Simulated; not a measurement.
# Dielectric response of AlP (110) films, part 2 of 7

Wanted: ε of zincblende AlP (110) by finite fields on slabs, and the band edges against the vacuum where run.

Plane-wave DFT, PBE, built-in PAW (the session's first sound run).

So far, gap on the k-mesh (eV): step 2 (relaxing the film, 10 atoms, units 5) 0.987.

## 3. Single point on the relaxed film, 10 atoms, units 5

The film was relaxed beforehand; a single point on the relaxed positions gives its levels and potential.

input.yaml reads:

```yaml
crystal:
  lattice:
    - [3.86080303, 0.0, 0.0]
    - [0.0, 5.46, 0.0]
    - [0.0, 0.0, 25.7216060506]
  atoms:
    - { symbol: Al, position: [0.5, 0.553671804, 0.3651336726] }
    - { symbol: P, position: [0.0, 0.7595396439, 0.3404753004] }
    - { symbol: Al, position: [0.0, -0.025341901, 0.4209135768] }
    - { symbol: P, position: [0.5, 0.2282227903, 0.4241783916] }
    - { symbol: Al, position: [0.5, 0.4804843278, 0.5000000055] }
    - { symbol: P, position: [0.0, 0.7373306065, 0.4999999843] }
    - { symbol: Al, position: [0.0, -0.025341831, 0.5790864397] }
    - { symbol: P, position: [0.5, 0.22822286, 0.5758215853] }
    - { symbol: Al, position: [0.5, 0.5536719062, 0.6348663429] }
    - { symbol: P, position: [0.0, 0.7595397933, 0.659524701] }
kpoints:
  mp_grid: { grid: [8, 6, 1] }
hamiltonian:
  xc: pbe
scf:
  occupations: { method: fixed }
  convergence: { dr2_threshold: 1.0e-09 }
efield:
  axis: 3
  dipole_correction: true
  ramp_position: 0.97
  ramp_width: 0.06
output:
  eigenvalues: true
  write_potential: true
  write_density: true
  volumetric_format: npy
```

The run is started by

```sh
dft run input.yaml --threads 8 --pin off --max-ram 16384MiB --backend cpu --events-out ev --progress --plain --runs-dir out
```

Numbers of over 12 decimals in the logs are rounded to 6 here.

Output:

```text
[...]
Crystal: 10 atoms, lattice volume = 542.211 Å³
Basis set: ecut = 420 eV, 10639 PW (Γ)
Bands: 30, of which v1, the nominal top of the filled ones, is band 20 counted from 1 (19 counted from 0)
Symmetry: 2 space group operations
k-points: 20 of 48 (time reversal used)
[...]
SCF iter   1: F=—  HF=-6469.830963 eV  |F-HF|=—  |Δ(HF+E_count)|=         —  Δρ=1.50e-3  dr2=7.82e-2  ethr=1.77e-3  p=0.000 e·Å  D=1.45e-7 V/Å  ΔV_dip=-0.00 eV  dr2_dipole=1.47e-8  V_vac-E_F(+/−)=5.44/5.44 eV  ⟨swp⟩=6.4  Hψ=3081  notcnv=0  defer=158
[...]
SCF iter   2: F=—  HF=-6469.825534 eV  |F-HF|=—  |Δ(HF+E_count)|=   5.43e-3  Δρ=9.87e-4  dr2=1.83e-2  ethr=1.95e-4  p=0.000 e·Å  D=2.10e-5 V/Å  ΔV_dip=-0.00 eV  dr2_dipole=4.75e-8  V_vac-E_F(+/−)=5.70/5.70 eV  ⟨swp⟩=4.0  Hψ=1139  notcnv=0  defer=160
density mixer auto → msr1: gapped (density of states about μ 0.16 of a free-electron gas's, 46 screened modes)
SCF iter   3: F=—  HF=-6469.823603 eV  |F-HF|=—  |Δ(HF+E_count)|=   1.93e-3  Δρ=4.67e-4  dr2=1.47e-3  ethr=4.57e-5  p=-0.000 e·Å  D=-3.59e-6 V/Å  ΔV_dip=0.00 eV  dr2_dipole=2.52e-9  V_vac-E_F(+/−)=5.63/5.63 eV  ⟨swp⟩=2.9  Hψ=756  notcnv=0  defer=160
[...]
SCF iter  10: F=-6469.824248 eV  HF=-6469.824248 eV  |F-HF|=1.24e-10  |Δ(HF+E_count)|=   1.92e-9  Δρ=1.20e-7  dr2=2.33e-10  ethr=2.50e-12  p=-0.000 e·Å  D=-2.42e-7 V/Å  ΔV_dip=0.00 eV  dr2_dipole=2.33e-11  V_vac-E_F(+/−)=5.65/5.65 eV  ⟨swp⟩=18.0  Hψ=4414  notcnv=0
SCF 1 converged in 10 iterations: F = -6469.824248 eV  dr2 = 2.33e-10
[...]
SCF converged after 10 iterations
Free energy (F): -6469.824248 eV
[...]
Internal energy: -6469.824248 eV  (E = F + TS)
E sigma→0 (E₀):  -6469.824248 eV
Fermi energy:    -1.615759 eV
Dipole field:    D = 0.000004 V/Å  (p = 0.000011 e·Å, saw-weighted, corrected)
Work function:   Φ+ = 5.6491 eV   Φ− = 5.6492 eV
[...]
--- Band table (eV; the first three rows and the last of 20) ---
  k-point 0: bands = [... 16 lower, -2.0080, -1.8928, -1.8866, -1.6158, 0.1678, 0.8727, 0.8778, 1.5270, ... 6 higher]
  k-point 1: bands = [... 16 lower, -2.1288, -1.9737, -1.8521, -1.7996, 0.3062, 0.9857, 1.1249, 1.5889, ... 6 higher]
  k-point 2: bands = [... 16 lower, -2.2108, -2.1897, -2.1416, -1.8401, 0.6558, 1.1513, 1.3021, 1.5096, ... 6 higher]
  k-point 19: bands = [... 16 lower, -2.9327, -2.6909, -2.0368, -1.8881, 0.3828, 1.0717, 1.7765, 2.1205, ... 6 higher]
```

It took 6.4 s on 8 threads of Arm Neoverse V1, shared host; peak memory 1.2 GiB.

Reading the cycles: dr2 is the Hartree energy of the density residual (eV), the measure of convergence; HF is the Harris–Foulkes estimate of the energy, which meets the free energy F at convergence.

This step gave:

* dipole along the normal: 1.11e-5 e·Å

Running mean over 1.93 Å of the planar mean; the ramp of the sawtooth is left out. Table of electron's electrostatic potential energy less the highest filled level by z:

```
z (Å)  electron's electrostatic potential energy less the highest filled level (eV)
    4                                                                          5.65
    6                                                                          5.62
    8                                                                          1.44
   10                                                                         -3.05
   12                                                                         -2.64
   14                                                                         -2.70
   16                                                                         -2.86
   18                                                                          2.89
   20                                                                          5.64
   22                                                                          5.65
```

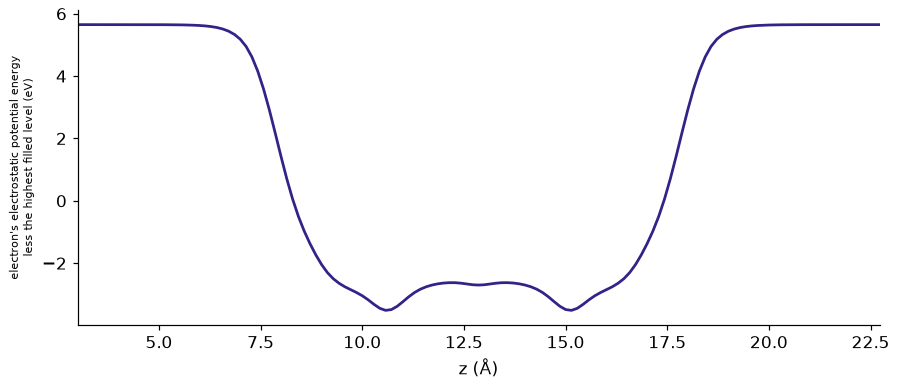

Electron's electrostatic potential energy less the highest filled level, plotted against z.

The gap is 0.99 eV, with the valence edge 5.65 eV and the conduction edge 4.66 eV under the upper vacuum level.

## 4. Single point, 10 atoms, units 5, field 0.05 V/Å

A sawtooth potential applies the field, turning back in the middle of the vacuum. With the dipole correction the typed value is the field outside the slab. The induced dipole is small, so the SCF threshold is tight.

Changes to input.yaml since step 3:

```diff
@@ -22,3 +22,3 @@
   occupations: { method: fixed }
-  convergence: { dr2_threshold: 1.0e-09 }
+  convergence: { dr2_threshold: 1.0e-10 }
 efield:
@@ -28,4 +28,4 @@
   ramp_width: 0.06
+  amplitude: 0.05
 output:
-  eigenvalues: true
   write_potential: true
```

Output:

```text
[...]
Crystal: 10 atoms, lattice volume = 542.211 Å³
Basis set: ecut = 420 eV, 10639 PW (Γ)
Bands: 30, of which v1, the nominal top of the filled ones, is band 20 counted from 1 (19 counted from 0)
Symmetry: 2 space group operations
k-points: 20 of 48 (time reversal used)
[...]
SCF iter   1: F=—  HF=-6472.244707 eV  |F-HF|=—  |Δ(HF+E_count)|=         —  Δρ=2.98e-2  dr2=8.19e0  ethr=3.10e-3  p=0.059 e·Å  D=1.97e-2 V/Å  ΔV_dip=-0.51 eV  dr2_dipole=2.39e-4  V_vac-E_F(+/−)=8.10/7.43 eV  ⟨swp⟩=6.8  Hψ=3107  notcnv=0  defer=153
[...]
SCF iter  13: F=-6469.825617 eV  HF=-6469.825617 eV  |F-HF|=4.64e-11  |Δ(HF+E_count)|=  8.59e-10  Δρ=7.38e-8  dr2=4.46e-11  ethr=1.00e-12  p=0.055 e·Å  D=1.83e-2 V/Å  ΔV_dip=-0.47 eV  dr2_dipole=9.26e-14  V_vac-E_F(+/−)=5.99/5.28 eV  ⟨swp⟩=15.9  Hψ=4396  notcnv=0
SCF 1 converged in 13 iterations: F = -6469.825617 eV  dr2 = 4.46e-11
[...]
SCF converged after 13 iterations
[...]
Free energy (F): -6469.825617 eV
[...]
Internal energy: -6469.825617 eV  (E = F + TS)
E sigma→0 (E₀):  -6469.825617 eV
Fermi energy:    -1.615473 eV
Dipole field:    D = 0.018276 V/Å  (p = 0.054762 e·Å, saw-weighted, corrected)
Work function:   not extracted (applied field tilts the vacuum); planar V_es + V_field profile in the machine report
[...]
--- Band table (eV; the first three rows and the last of 20) ---
  k-point 0: bands = [... 16 lower, -2.0088, -1.8930, -1.8857, -1.6155, 0.1674, 0.8687, 0.8812, 1.5263, ... 6 higher]
  k-point 1: bands = [... 16 lower, -2.1291, -1.9740, -1.8517, -1.7991, 0.3059, 0.9854, 1.1244, 1.5886, ... 6 higher]
  k-point 2: bands = [... 16 lower, -2.2138, -2.1857, -2.1420, -1.8396, 0.6553, 1.1513, 1.3005, 1.5107, ... 6 higher]
  k-point 19: bands = [... 16 lower, -2.9332, -2.6908, -2.0377, -1.8870, 0.3822, 1.0721, 1.7763, 2.1187, ... 6 higher]
```

Elapsed: 7.2 s, on 8 threads; peak memory 1.2 GiB; 56 s of CPU time.

This step gave:

```
gap on the k-mesh       : 0.9868 eV
dipole along the normal : 0.05476 e·Å
```

The dipole is 0.0548 e·Å, and the gap on the mesh 0.987 eV.

## 5. Atoms held, 10 atoms, units 5, field -0.05 V/Å

Changes to input.yaml since step 4:

```diff
@@ -28,3 +28,3 @@
   ramp_width: 0.06
-  amplitude: 0.05
+  amplitude: -0.05
 output:
```

Output:

```text
[...]
Crystal: 10 atoms, lattice volume = 542.211 Å³
Basis set: ecut = 420 eV, 10639 PW (Γ)
Bands: 30, of which v1, the nominal top of the filled ones, is band 20 counted from 1 (19 counted from 0)
Symmetry: 2 space group operations
k-points: 20 of 48 (time reversal used)
[...]
k-point 0: bands = [... 16 lower, -2.0088, -1.8930, -1.8857, -1.6155, 0.1674, 0.8687, 0.8812, 1.5263, ... 6 higher]
  k-point 1: bands = [... 16 lower, -2.1291, -1.9740, -1.8517, -1.7991, 0.3059, 0.9854, 1.1244, 1.5886, ... 6 higher]
  k-point 2: bands = [... 16 lower, -2.2138, -2.1857, -2.1420, -1.8396, 0.6553, 1.1513, 1.3005, 1.5107, ... 6 higher]
  k-point 19: bands = [... 16 lower, -2.9332, -2.6908, -2.0377, -1.8870, 0.3822, 1.0721, 1.7763, 2.1187, ... 6 higher]
[key lines of the parts left out:]
SCF converged after 13 iterations
Free energy (F): -6469.825617 eV
Fermi energy:    -1.615472 eV
Dipole field:    D = -0.018275 V/Å  (p = -0.054761 e·Å, saw-weighted, corrected)
```

The job ended after 7.2 s (8 threads; peak memory 1.2 GiB).

The dipole is -0.0548 e·Å, and the gap on the mesh 0.987 eV.

## 6. Response with the atoms held, 10 atoms, units 5

This step: plane-wave DFT, PBE, built-in PAW; response to a field along the normal, atoms held.

The two fields give this film's response with the atoms held: the electronic part.

Numbers from this step:

- equivalent conductor thickness p/(ε₀AE): 9.401 Å
- distance between the outer atoms: 8.206 Å
- thickness: 9.652 Å
- inner field over outer field: 0.1066
- local ε in the middle: 9.385

Local field over the applied field, running mean. From the potentials at -0.05 and 0.05 V/Å; running mean over 1.93 Å, taken twice. Local field over applied field against z:

```
z (Å)  local field over applied field
    4                           0.999
    5                           0.992
    6                           0.942
    7                           0.760
    8                           0.442
    9                           0.178
   10                          0.0951
   11                           0.107
   12                           0.109
   13                           0.105
   14                           0.111
   15                           0.102
   16                           0.102
   17                           0.234
   18                           0.535
   19                           0.828
   20                           0.965
   21                           0.995
```

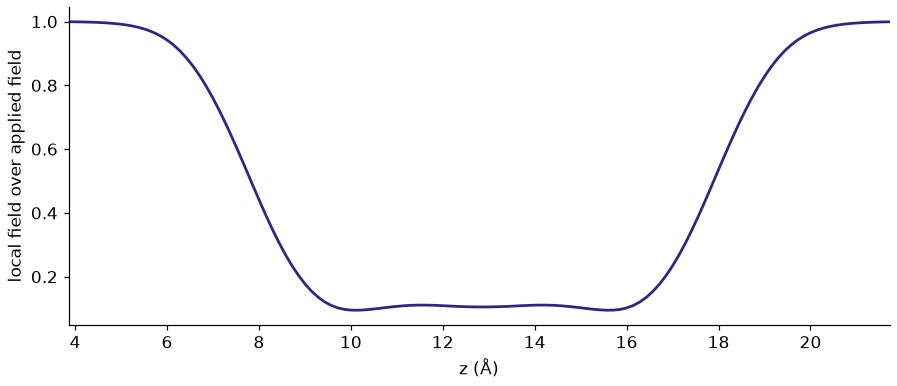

Local field over applied field, plotted against z.

The induced electron density oscillates, so the rows of the table below give means over windows of 1 Å about each position, cut where the curve ends. Its maxima inside the range that stand out by 2 % of the span (Å: e/Å³ per V/Å): 7.9: 0.00310, 9.3: 9.2e-4, 11.4: 7.3e-4, 13.3: 5.6e-4, 15.4: 9.0e-4, 16.9: -7.2e-4. Its minima: 8.9: 7.2e-4, 10.3: -9.0e-4, 12.4: -5.6e-4, 14.3: -7.3e-4, 16.4: -9.2e-4, 17.9: -0.00310.

Electrons, planar mean, per unit field. Table of induced electron density by z; means over each step:

```
z (Å)  induced electron density (e/Å³ per V/Å)
    4                                   5.0e-6
    5                                   3.6e-5
    6                                   2.9e-4
    7                                  0.00155
    8                                  0.00254
    9                                   8.5e-4
   10                                  -3.9e-4
   11                                   1.1e-5
   12                                   1.6e-5
   13                                   1.4e-4
   14                                  -3.3e-4
   15                                   4.0e-4
   16                                  -7.2e-5
   17                                 -0.00112
   18                                 -0.00271
   19                                 -0.00103
   20                                  -1.7e-4
   21                                  -1.9e-5
```

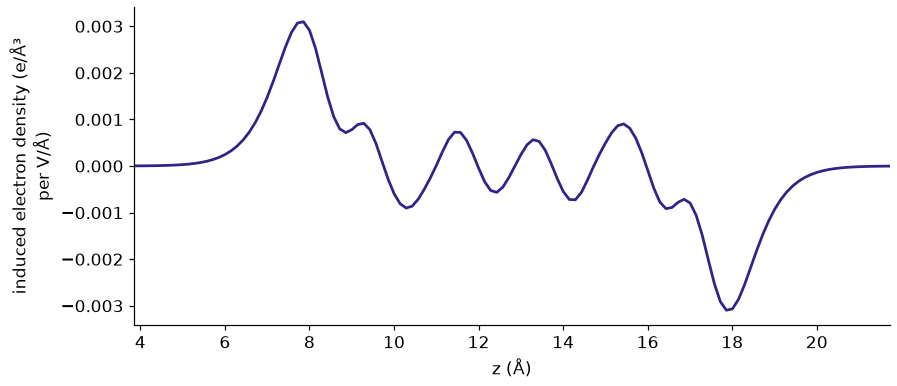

Induced electron density, plotted against z.

By hand: between -0.05 and 0.05 V/Å the dipole changes by 0.1095 e·Å, a slope of 1.095 e·Å²/V. A perfect conductor of thickness t has p = ε₀AEt, so t = 180.95 × 1.095 / 21.080 = 9.40 Å (e/ε₀ = 180.95 V·Å, A in Å²).

The induced dipole is that of a conductor 9.40 Å thick.

## 7. Relaxing in the field, 10 atoms, field 0.05 V/Å

This step: plane-wave DFT, PBE, built-in PAW.

Now the atoms may follow the field. A weak field makes forces of meV/Å to tens of meV/Å, so the force tolerance is set well below the usual one.

Changes to input.yaml since step 5:

```diff
@@ -28,3 +28,6 @@
   ramp_width: 0.06
-  amplitude: -0.05
+  amplitude: 0.05
+relax:
+  f_tol: 0.0006
+  max_steps: 70
 output:
```

Output:

```text
[...]
Crystal: 10 atoms, lattice volume = 542.211 Å³
Basis set: ecut = 420 eV, 10639 PW (Γ), exchange–correlation on 54×80×360 points (8 copies of the dense FFT grid, shifted against one another)
Bands: 30, of which v1, the nominal top of the filled ones, is band 20 counted from 1 (19 counted from 0)
Symmetry: 2 space group operations
k-points: 20 of 48 (time reversal used)
[...]
SCF iter   1: F=—  HF=-6472.244624 eV  |F-HF|=—  |Δ(HF+E_count)|=         —  Δρ=2.98e-2  dr2=8.19e0  ethr=3.10e-3  p=0.059 e·Å  D=1.97e-2 V/Å  ΔV_dip=-0.51 eV  dr2_dipole=2.39e-4  V_vac-E_F(+/−)=8.10/7.43 eV  ⟨swp⟩=6.8  Hψ=3107  notcnv=0  defer=153
[...]
SCF iter  13: F=-6469.825602 eV  HF=-6469.825602 eV  |F-HF|=3.00e-11  |Δ(HF+E_count)|=  8.82e-10  Δρ=7.28e-8  dr2=4.36e-11  ethr=1.00e-12  p=0.055 e·Å  D=1.83e-2 V/Å  ΔV_dip=-0.47 eV  dr2_dipole=9.31e-14  V_vac-E_F(+/−)=5.99/5.28 eV  ⟨swp⟩=6.7  Hψ=3613  notcnv=0
SCF 1 converged in 13 iterations: F = -6469.825602 eV  dr2 = 4.36e-11
[...]
relax step   1: F+E_penalty+E_count = -6469.82560171 eV  Δ(F+E_penalty+E_count) = +0.000e0 eV  max|allowed force component| = 1.548e-2 eV/Å  Δτ_max = 0.0000 Å  (13 SCF iters, accepted)
[...]
SCF iter   7: F=-6469.825635 eV  HF=-6469.825635 eV  |F-HF|=4.91e-11  |Δ(HF+E_count)|=  5.28e-10  Δρ=1.15e-7  dr2=8.42e-11  ethr=1.00e-12  p=0.056 e·Å  D=1.87e-2 V/Å  ΔV_dip=-0.48 eV  dr2_dipole=8.78e-12  V_vac-E_F(+/−)=5.98/5.28 eV  ⟨swp⟩=8.1  Hψ=3252  notcnv=0
SCF 2 converged in 7 iterations: F = -6469.825635 eV  dr2 = 8.42e-11
relax step   2: F+E_penalty+E_count = -6469.82563490 eV  Δ(F+E_penalty+E_count) = -3.318e-5 eV  max|allowed force component| = 3.107e-3 eV/Å  Δτ_max = 0.0012 Å  (7 SCF iters, accepted)
SCF iter   1: F=—  HF=-6469.825723 eV  |F-HF|=—  |Δ(HF+E_count)|=         —  Δρ=3.22e-5  dr2=8.86e-6  ethr=3.51e-7  p=0.056 e·Å  D=1.87e-2 V/Å  ΔV_dip=-0.48 eV  dr2_dipole=1.22e-6  V_vac-E_F(+/−)=5.98/5.28 eV  ⟨swp⟩=2.4  Hψ=1356  notcnv=0  defer=159
[...]
SCF iter   7: F=-6469.825638 eV  HF=-6469.825638 eV  |F-HF|=8.19e-12  |Δ(HF+E_count)|=  1.67e-10  Δρ=4.97e-8  dr2=1.68e-11  ethr=1.00e-12  p=0.056 e·Å  D=1.88e-2 V/Å  ΔV_dip=-0.48 eV  dr2_dipole=6.34e-14  V_vac-E_F(+/−)=5.98/5.29 eV  ⟨swp⟩=7.5  Hψ=3031  notcnv=0
SCF 3 converged in 7 iterations: F = -6469.825638 eV  dr2 = 1.68e-11
relax step   3: F+E_penalty+E_count = -6469.82563808 eV  Δ(F+E_penalty+E_count) = -3.186e-6 eV  max|allowed force component| = 4.122e-4 eV/Å  Δτ_max = 0.0010 Å  (7 SCF iters, accepted)
NSCF: frozen V_eff on 20 k-points
[...]
SCF converged after 7 iterations
[...]
Free energy (F): -6469.825638 eV
[...]
Internal energy: -6469.825638 eV  (E = F + TS)
E sigma→0 (E₀):  -6469.825638 eV
Fermi energy:    -1.615593 eV
Dipole field:    D = 0.018764 V/Å  (p = 0.056226 e·Å, saw-weighted, corrected)
Work function:   not extracted (applied field tilts the vacuum); planar V_es + V_field profile in the machine report
[...]
--- Forces (eV/Å), atoms counted from 1 ---
  atom   1  Al     0.00000000     0.00012955    -0.00012083
  atom   2  P      0.00000000    -0.00006595     0.00030065
  atom   3  Al     0.00000000     0.00003693    -0.00039008
  atom   4  P      0.00000000     0.00024081     0.00016643
  atom   5  Al     0.00000000    -0.00000084     0.00025235
  atom   6  P      0.00000000    -0.00000130    -0.00016349
  atom   7  Al     0.00000000    -0.00003663    -0.00041218
  atom   8  P      0.00000000    -0.00023320     0.00016821
  atom   9  Al     0.00000000    -0.00012294    -0.00010077
  atom  10  P      0.00000000     0.00005307     0.00029944
  max |Σ_I F_I| component: 4.93e-7 eV/Å
--- Band table (eV; the first three rows and the last of 20) ---
  k-point 0: bands = [... 16 lower, -2.0087, -1.8930, -1.8860, -1.6156, 0.1674, 0.8694, 0.8806, 1.5263, ... 6 higher]
  k-point 1: bands = [... 16 lower, -2.1292, -1.9739, -1.8519, -1.7993, 0.3059, 0.9855, 1.1246, 1.5885, ... 6 higher]
  k-point 2: bands = [... 16 lower, -2.2128, -2.1872, -2.1419, -1.8398, 0.6554, 1.1512, 1.3011, 1.5101, ... 6 higher]
  k-point 19: bands = [... 16 lower, -2.9330, -2.6909, -2.0376, -1.8874, 0.3825, 1.0718, 1.7763, 2.1190, ... 6 higher]
--- Relaxed structure (3 steps of the walk, 3 accepted, 0 SCFs on fresh bases) ---
  F+E_penalty+E_count = -6469.82563808 eV   max|allowed force component| = 4.122e-4 eV/Å
  atoms:
    - { symbol: Al, position: [0.5, 0.553700, 0.365182] }
    - { symbol: P, position: [0.0, 0.759457, 0.340443] }
    - { symbol: Al, position: [0.0, -0.025319, 0.420916] }
    - { symbol: P, position: [0.5, 0.228201, 0.424171] }
    - { symbol: Al, position: [0.5, 0.480472, 0.500025] }
    - { symbol: P, position: [0.0, 0.737322, 0.499954] }
    - { symbol: Al, position: [0.0, -0.025367, 0.579088] }
    - { symbol: P, position: [0.5, 0.228245, 0.575814] }
    - { symbol: Al, position: [0.5, 0.553653, 0.634915] }
    - { symbol: P, position: [0.0, 0.759636, 0.659493] }
```

Wall time 13 s (8 threads); peak memory 1.1 GiB; 1.7 min of CPU time.

No atom moved by 0.005 Å in the relaxation.

Numbers from this step:

| Item | Value |
| --- | --- |
| gap on the k-mesh | 0.9870 eV |
| dipole along the normal | 0.05623 e·Å |

The relaxation took 3 steps and lowered the energy by 3.6e-5 eV; the largest force on the free atoms ends at 4.1e-4 eV/Å.

The dipole is 0.0562 e·Å, and the gap on the mesh 0.987 eV.

## 8. Relaxing in the field, 10 atoms, field -0.05 V/Å

The opposite sign, again from the field-free geometry; the difference of the two cancels what relaxes without a field.

Changes to input.yaml since step 7:

```diff
@@ -28,3 +28,3 @@
   ramp_width: 0.06
-  amplitude: 0.05
+  amplitude: -0.05
 relax:
```

Output:

```text
[...]
Crystal: 10 atoms, lattice volume = 542.211 Å³
Basis set: ecut = 420 eV, 10639 PW (Γ), exchange–correlation on 54×80×360 points (8 copies of the dense FFT grid, shifted against one another)
Bands: 30, of which v1, the nominal top of the filled ones, is band 20 counted from 1 (19 counted from 0)
Symmetry: 2 space group operations
k-points: 20 of 48 (time reversal used)
[...]
- { symbol: Al, position: [0.0, -0.025367, 0.420912] }
    - { symbol: P, position: [0.5, 0.228245, 0.424186] }
    - { symbol: Al, position: [0.5, 0.480472, 0.499975] }
    - { symbol: P, position: [0.0, 0.737322, 0.500046] }
    - { symbol: Al, position: [0.0, -0.025319, 0.579084] }
    - { symbol: P, position: [0.5, 0.228201, 0.575829] }
    - { symbol: Al, position: [0.5, 0.553700, 0.634818] }
    - { symbol: P, position: [0.0, 0.759457, 0.659557] }
[key lines of the parts left out:]
SCF converged after 7 iterations
Free energy (F): -6469.825638 eV
Fermi energy:    -1.615593 eV
Dipole field:    D = -0.018764 V/Å  (p = -0.056225 e·Å, saw-weighted, corrected)
```

Run time: 13 s. Hardware: 8 threads; peak memory 1.1 GiB.

No atom moved by 0.005 Å in the relaxation.

The relaxation took 3 steps and lowered the energy by 3.6e-5 eV; the largest force on the free atoms ends at 4.1e-4 eV/Å.

The dipole is -0.0562 e·Å, and the gap on the mesh 0.987 eV.

[end of part 2 of 7]

[Logs are printed without paths, hosts, clocks, repeated set-up lines and the standing remarks that a program may print on its own settings, such as how far it seeks lower states.]

[Hosts, paths, dates, database ids (printed as entryN), source tags and the programs' standing remarks are cut or masked in the printed files.]

[Maps of the electrostatic potential energy from the program leave out the sawtooth potential of an applied field or a dipole correction, so their vacuum need not be flat; planar profiles and work functions include it.]
